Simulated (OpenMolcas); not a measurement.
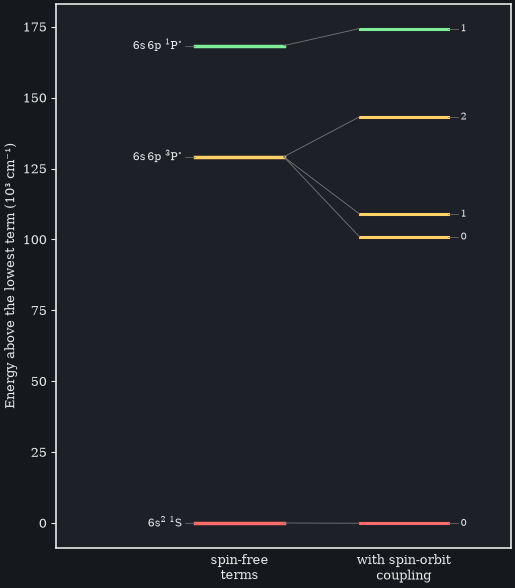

**Figure 1.** Terms of Rn VII (Rn⁶⁺) without and with spin-orbit coupling; numbers at the right are J. 6s² ¹S (at 0) gives the one level J = 0; 6s 6p ³P° (at 129,000 cm⁻¹) splits over 42,300 cm⁻¹ into J = 0, 1, 2 from the bottom up (normal); 6s 6p ¹P° (at 168,000 cm⁻¹) gives the one level J = 1. The ground level lies 82.0 cm⁻¹ below the lowest term.

# Rn⁶⁺: multiconfigurational calculation

- system: Rn⁶⁺.
- method: state-averaged SS-RASPT2, IPEA shift 0.25, imaginary shift 0.1 hartree, active space 2 electrons in the shells 6s 6p 6d; RAS3 6d with at most 2 electrons, basis ANO-RCC, DKH2 scalar Hamiltonian, spin-orbit coupling by RASSI with atomic mean-field integrals (OpenMolcas)

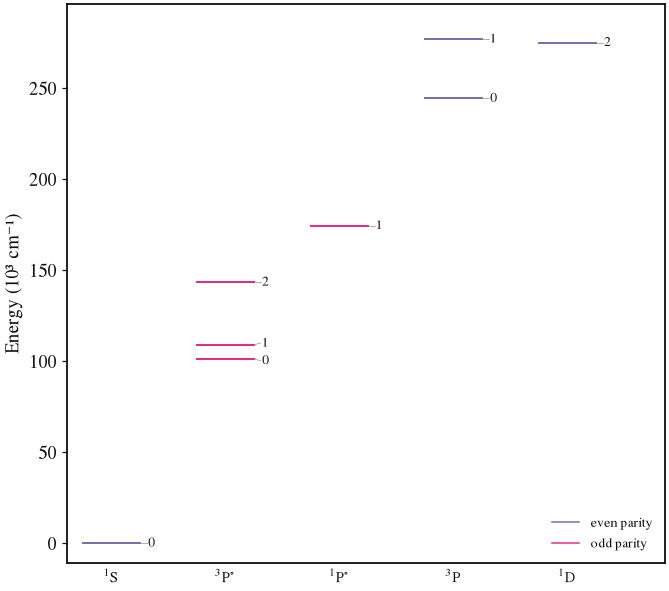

**Figure 2.** Level diagram of Rn VII (Rn⁶⁺). The lowest level is 6s² ¹S₀. The first excited level, 6s 6p ³P°₀, lies at 101,000 cm⁻¹. It is also the lowest level of opposite parity. The leading LS term holds 92 % of a level on average, 100 % of the ground level. Spin-orbit coupling puts the ground level 82.0 cm⁻¹ below the lowest spin-free term.

| Configuration | Level | E (cm⁻¹) | LS purity (%) |
| --- | --- | --- | --- |
| 6s² | ¹S₀ | 0 | 100 |
| 6s 6p | ³P°₀ | 101,000 | 100 |
| 6s 6p | ³P°₁ | 109,100 | 91 |
| 6s 6p | ³P°₂ | 143,300 | 100 |
| 6s 6p | ¹P°₁ | 174,500 | 91 |
| 6p² | ³P₀ | 244,300 | 80 |
| 6p² | ¹D₂ | 275,000 | 77 |
| 6p² | ³P₁ | 276,900 | 100 |

Input and output of the run follow.

### The input
```
&GATEWAY
Coord
1

Rn 0.0 0.0 0.0
Basis=ANO-RCC
Group=XYZ
NoMove
AngMom=0.0 0.0 0.0
AMFI
&SEWARD
&RASSCF
FileOrb=start.orb
Symmetry=1
Spin=3
nActEl=2 0 0
Inactive=20 19
Ras2=1 3
CIRoot=3 3 1
SDav=3
CIMx=300
Iter=120 100
PrWF=0.3
OrbListing=Nothing
MaxOrb=0
Atom
>>> COPY $Project.JobIph JOBPRE
&RASSCF
FileOrb=start.orb
Symmetry=1
Spin=3
nActEl=2 0 2
Inactive=20 19
Ras2=1 3
Ras3=5 0
CIRoot=3 3 1
SDav=18
CIMx=300
Iter=120 100
PrWF=0.3
OrbListing=Nothing
MaxOrb=0
Thrs=2.0e-7 1.0e-1 5.0e-4
Atom
>>> COPY $Project.JobIph JOB001
&RASSCF
FileOrb=start.orb
Symmetry=1
Spin=1
nActEl=2 0 2
Inactive=20 19
Ras2=1 3
Ras3=5 0
CIRoot=7 7 1
SDav=27
CIMx=300
Iter=120 100
PrWF=0.3
OrbListing=Nothing
MaxOrb=0
Thrs=2.0e-7 1.0e-1 5.0e-4
Atom
>>> COPY $Project.JobIph JOB002
&RASSCF
FileOrb=start.orb
Symmetry=2
Spin=3
nActEl=2 0 2
Inactive=20 19
Ras2=1 3
Ras3=5 0
CIRoot=3 3 1
SDav=18
CIMx=300
Iter=120 100
PrWF=0.3
OrbListing=Nothing
MaxOrb=0
Thrs=2.0e-7 1.0e-1 5.0e-4
Atom
>>> COPY $Project.JobIph JOB003
&RASSCF
FileOrb=start.orb
Symmetry=2
Spin=1
nActEl=2 0 2
Inactive=20 19
Ras2=1 3
Ras3=5 0
CIRoot=3 3 1
SDav=18
CIMx=300
Iter=120 100
PrWF=0.3
OrbListing=Nothing
MaxOrb=0
Thrs=2.0e-7 1.0e-1 5.0e-4
Atom
>>> COPY $Project.JobIph JOB004
&RASSI
NrOfJobIphs=4 3 7 3 3
1 2 3
1 2 3 4 5 6 7
1 2 3
1 2 3
IphNames
JOB001
JOB002
JOB003
JOB004
EJob
SpinOrbit
DIPRint=1.0
SOCoupling=1000.0
Subsets=2
MEES
Property=10
'ANGMOM' 1 'ANGMOM' 2 'ANGMOM' 3 'MLTPL  1' 1 'MLTPL  1' 2 'MLTPL  1' 3
'AMFI' 1 'AMFI' 2 'AMFI' 3 'MLTPL  2' 6
SOProperty=3
'ANGMOM' 1 'ANGMOM' 2 'ANGMOM' 3
>>> COPY JOB001 $Project.JobIph
&CASPT2
Multistate=3 1 2 3
Frozen=20 19
IPEA=0.25
Imaginary=0.1
MaxIter=60
WThr=0.0 0.3 0.05
PrWF=0.5
NoMix
>>> COPY JOB002 $Project.JobIph
&CASPT2
Multistate=7 1 2 3 4 5 6 7
Frozen=20 19
IPEA=0.25
Imaginary=0.1
MaxIter=60
WThr=0.0 0.3 0.05
PrWF=0.5
NoMix
>>> COPY JOB003 $Project.JobIph
&CASPT2
Multistate=3 1 2 3
Frozen=20 19
IPEA=0.25
Imaginary=0.1
MaxIter=60
WThr=0.0 0.3 0.05
PrWF=0.5
NoMix
>>> COPY JOB004 $Project.JobIph
&CASPT2
Multistate=3 1 2 3
Frozen=20 19
IPEA=0.25
Imaginary=0.1
MaxIter=60
WThr=0.0 0.3 0.05
PrWF=0.5
NoMix
```

The file start.orb holds starting orbitals from an earlier step. A driver script formed the levels outside the program, from RASSI's spin-orbit matrix and the CASPT2 energies (for multi-state variants, the effective Hamiltonian), averaged over the components of each term or state. The log and the time are those of the CASPT2 step.

Command:
```bash
OMP_NUM_THREADS=1 MOLCAS_MEM=2252 MOLCAS_PROJECT=a pymolcas a.inp > a.log  # once for each step of the input, in one work folder
```

### Output (extracts)
```
--- CASPT2 ---
Orbital specifications:
      -----------------------

      Symmetry species                           1   2
                                                ag  au
      Frozen orbitals                           20  19
      Inactive orbitals                          0   0
      Active orbitals                            6   3
      Secondary orbitals                        66  50
      Deleted orbitals                           0   0
      Number of basis functions                 92  72
Type of calculation                        MS-CASPT2
      Fock operator                              state-specific
      IPEA shift                                 0.25
      Real shift                                 0.00
      Imaginary shift                            0.10
      The input orbitals will be transformed to quasi-canonical
Reference energy:      -23524.3317353881
      E2 (Non-variational):      -0.0012483523
      Shift correction:          -0.0000017967
      E2 (Variational):          -0.0012501489
      Total energy:          -23524.3329855370
      Residual norm:              0.0000000972
      Reference weight:           0.99957
      Contributions to the CASPT2 correlation energy
      Active & Virtual Only:         -0.0012483523
      One Inactive Excited:           0.0000000000
      Two Inactive Excited:           0.0000000000
Reference energy:      -23524.3317353881
      E2 (Non-variational):      -0.0012483524
      Shift correction:          -0.0000017967
      E2 (Variational):          -0.0012501490
      Total energy:          -23524.3329855371
      Residual norm:              0.0000000972
      Reference weight:           0.99957
      Contributions to the CASPT2 correlation energy
      Active & Virtual Only:         -0.0012483524
      One Inactive Excited:           0.0000000000
      Two Inactive Excited:           0.0000000000
::    CASPT2 Root  1     Total energy: -23524.33298554
::    CASPT2 Root  2     Total energy: -23524.33298554
::    CASPT2 Root  3     Total energy: -23524.33298553
::    MS-CASPT2 Root  1     Total energy: -23524.33298554
::    MS-CASPT2 Root  2     Total energy: -23524.33298554
::    MS-CASPT2 Root  3     Total energy: -23524.33298553
--- CASPT2 ---
Orbital specifications:
      -----------------------

      Symmetry species                           1   2
                                                ag  au
      Frozen orbitals                           20  19
      Inactive orbitals                          0   0
      Active orbitals                            6   3
      Secondary orbitals                        66  50
      Deleted orbitals                           0   0
      Number of basis functions                 92  72
Type of calculation                        MS-CASPT2
      Fock operator                              state-specific
      IPEA shift                                 0.25
      Real shift                                 0.00
      Imaginary shift                            0.10
      The input orbitals will be transformed to quasi-canonical
Reference energy:      -23525.6505535934
      E2 (Non-variational):      -0.0058241989
      Shift correction:          -0.0000031575
      E2 (Variational):          -0.0058273565
      Total energy:          -23525.6563809499
      Residual norm:              0.0000000651
      Reference weight:           0.99875
      Contributions to the CASPT2 correlation energy
      Active & Virtual Only:         -0.0058241989
      One Inactive Excited:           0.0000000000
      Two Inactive Excited:           0.0000000000
Reference energy:      -23524.3632436862
      E2 (Non-variational):      -0.0014655904
      Shift correction:          -0.0000038003
      E2 (Variational):          -0.0014693907
      Total energy:          -23524.3647130769
      Residual norm:              0.0000000973
      Reference weight:           0.99937
      Contributions to the CASPT2 correlation energy
      Active & Virtual Only:         -0.0014655904
      One Inactive Excited:           0.0000000000
      Two Inactive Excited:           0.0000000000
::    CASPT2 Root  1     Total energy: -23525.65638095
::    CASPT2 Root  2     Total energy: -23524.36471308
::    CASPT2 Root  3     Total energy: -23524.36471459
::    CASPT2 Root  4     Total energy: -23524.36471450
::    CASPT2 Root  5     Total energy: -23524.36470988
::    CASPT2 Root  6     Total energy: -23524.36471246
::    CASPT2 Root  7     Total energy: -23524.19734675
::    MS-CASPT2 Root  1     Total energy: -23525.65643145
::    MS-CASPT2 Root  2     Total energy: -23524.36471459
::    MS-CASPT2 Root  3     Total energy: -23524.36471450
::    MS-CASPT2 Root  4     Total energy: -23524.36471308
::    MS-CASPT2 Root  5     Total energy: -23524.36471246
::    MS-CASPT2 Root  6     Total energy: -23524.36470988
::    MS-CASPT2 Root  7     Total energy: -23524.19729624
--- CASPT2 ---
Orbital specifications:
      -----------------------

      Symmetry species                           1   2
                                                ag  au
      Frozen orbitals                           20  19
      Inactive orbitals                          0   0
      Active orbitals                            6   3
      Secondary orbitals                        66  50
      Deleted orbitals                           0   0
      Number of basis functions                 92  72
Type of calculation                        MS-CASPT2
      Fock operator                              state-specific
      IPEA shift                                 0.25
      Real shift                                 0.00
      Imaginary shift                            0.10
      The input orbitals will be transformed to quasi-canonical
Reference energy:      -23525.0670731735
      E2 (Non-variational):      -0.0009575333
      Shift correction:          -0.0000005700
      E2 (Variational):          -0.0009581033
      Total energy:          -23525.0680312768
      Residual norm:              0.0000000757
      Reference weight:           0.99979
      Contributions to the CASPT2 correlation energy
      Active & Virtual Only:         -0.0009575333
      One Inactive Excited:           0.0000000000
      Two Inactive Excited:           0.0000000000
Reference energy:      -23525.0670731692
      E2 (Non-variational):      -0.0009563549
      Shift correction:          -0.0000005666
      E2 (Variational):          -0.0009569215
      Total energy:          -23525.0680300907
      Residual norm:              0.0000000748
      Reference weight:           0.99979
      Contributions to the CASPT2 correlation energy
      Active & Virtual Only:         -0.0009563549
      One Inactive Excited:           0.0000000000
      Two Inactive Excited:           0.0000000000
::    CASPT2 Root  1     Total energy: -23525.06803128
::    CASPT2 Root  2     Total energy: -23525.06803009
::    CASPT2 Root  3     Total energy: -23525.06803127
::    MS-CASPT2 Root  1     Total energy: -23525.06803128
::    MS-CASPT2 Root  2     Total energy: -23525.06803127
::    MS-CASPT2 Root  3     Total energy: -23525.06803009
--- CASPT2 ---
Orbital specifications:
      -----------------------

      Symmetry species                           1   2
                                                ag  au
      Frozen orbitals                           20  19
      Inactive orbitals                          0   0
      Active orbitals                            6   3
      Secondary orbitals                        66  50
      Deleted orbitals                           0   0
      Number of basis functions                 92  72
Type of calculation                        MS-CASPT2
      Fock operator                              state-specific
      IPEA shift                                 0.25
      Real shift                                 0.00
      Imaginary shift                            0.10
      The input orbitals will be transformed to quasi-canonical
Reference energy:      -23524.8823992285
      E2 (Non-variational):      -0.0070014899
      Shift correction:          -0.0000054889
      E2 (Variational):          -0.0070069787
      Total energy:          -23524.8894062073
      Residual norm:              0.0000005241
      Reference weight:           0.99821
      Contributions to the CASPT2 correlation energy
      Active & Virtual Only:         -0.0070014899
      One Inactive Excited:           0.0000000000
      Two Inactive Excited:           0.0000000000
Reference energy:      -23524.8823992240
      E2 (Non-variational):      -0.0070014923
      Shift correction:          -0.0000054889
      E2 (Variational):          -0.0070069812
      Total energy:          -23524.8894062051
      Residual norm:              0.0000005241
      Reference weight:           0.99821
      Contributions to the CASPT2 correlation energy
      Active & Virtual Only:         -0.0070014923
      One Inactive Excited:           0.0000000000
      Two Inactive Excited:           0.0000000000
::    CASPT2 Root  1     Total energy: -23524.88940621
::    CASPT2 Root  2     Total energy: -23524.88940621
::    CASPT2 Root  3     Total energy: -23524.88940620
::    MS-CASPT2 Root  1     Total energy: -23524.88940621
::    MS-CASPT2 Root  2     Total energy: -23524.88940621
::    MS-CASPT2 Root  3     Total energy: -23524.88940620
```

### Results in brief

- outcome: converged
- lowest level: 6s² ¹S₀
- first excited level: 6s 6p ³P°₀, 100,993 cm⁻¹
- energy of the lowest spin-free term: −23525.65638 hartree
- energy of the lowest spin-orbit level: −23525.65675 hartree
- CASPT2 correlation energy: −0.0058 hartree
- largest spread among components of a term: 1.0 cm⁻¹
- lowest reference weight: 0.991
- hardware: 1 thread of Intel Xeon (Sapphire Rapids), 16 GiB of memory available, shared host
- wall time: 29 s

### Notes

The run is of multi-state type; this report uses its single-state energies. To bear in mind: extra active shells serve correlation only, their own levels not computed; spin-orbit splittings of 6p ions too small; only configurations of the active space are included.
